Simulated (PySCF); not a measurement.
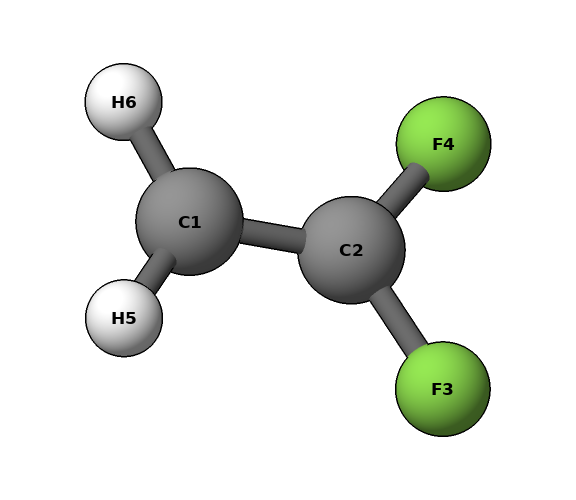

The geometry was computed by an optimisation with PBE0-D3(BJ)/def2-SVP. No frequency run is at hand to confirm it as a minimum. Level of theory: GIAO ωB97X-D/pcSseg-1 NMR shielding, non-relativistic, IEF-PCM chloroform (PySCF 2.14.0). Principal shieldings σ11 ≤ σ22 ≤ σ33, span Ω = σ33 − σ11, skew κ = 3(σiso − σ22)/Ω.

Give the shielding tensors of the F atoms.

```csv
atom,σ11,σ22,σ33,σiso,Ω,κ
"F3, F4",207.3,253.5,320.8,260.6,113.5,0.19
```

Shieldings and span in ppm.

Cost: the wB97X-D/pcSseg-1 NMR shielding run behind this (6 atoms in its input) needed 5.6 s on one thread of Arm Neoverse N1, with a peak memory of 0.38 GiB. The host was shared with other jobs, which can slow a run.
